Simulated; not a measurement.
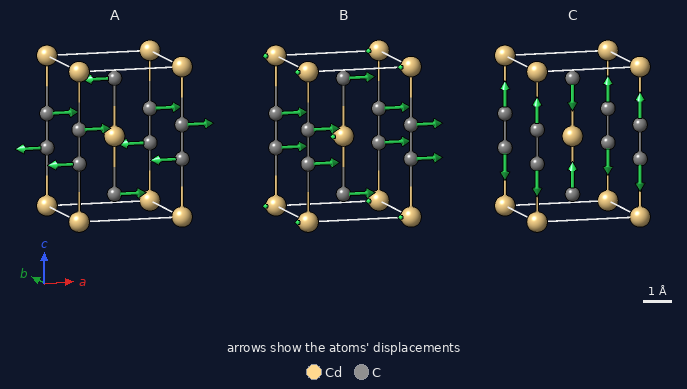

Modes of a crystal of CdC$_{2}$ (a generated structure) relaxed at 6 GPa, space group I4/mmm (No. 139), at the zone centre (one member of each degenerate set). The green arrows give the relative displacements of the atoms. A ball-and-stick model of the conventional cell (2 times the calculation's cell), seen slightly off an axis. Lengths and directions refer to the drawn axes.

All numbers below come from DFT PBEsol, scalar-relativistic, plane waves, PAW.

Frequencies are those without the non-analytic (LO–TO) term.

**Give the symmetry species and the selection rules of each.**

A is E_g, Raman-active by symmetry (334 cm⁻¹). B is E_u, infrared-active by symmetry (130i cm⁻¹). C is A₁g, Raman-active by symmetry (1987 cm⁻¹). The crystal has a centre of inversion, so no mode is both.

The PBEsol phonon run behind this took 74 s on one thread (processor not recorded). The program was a development build.
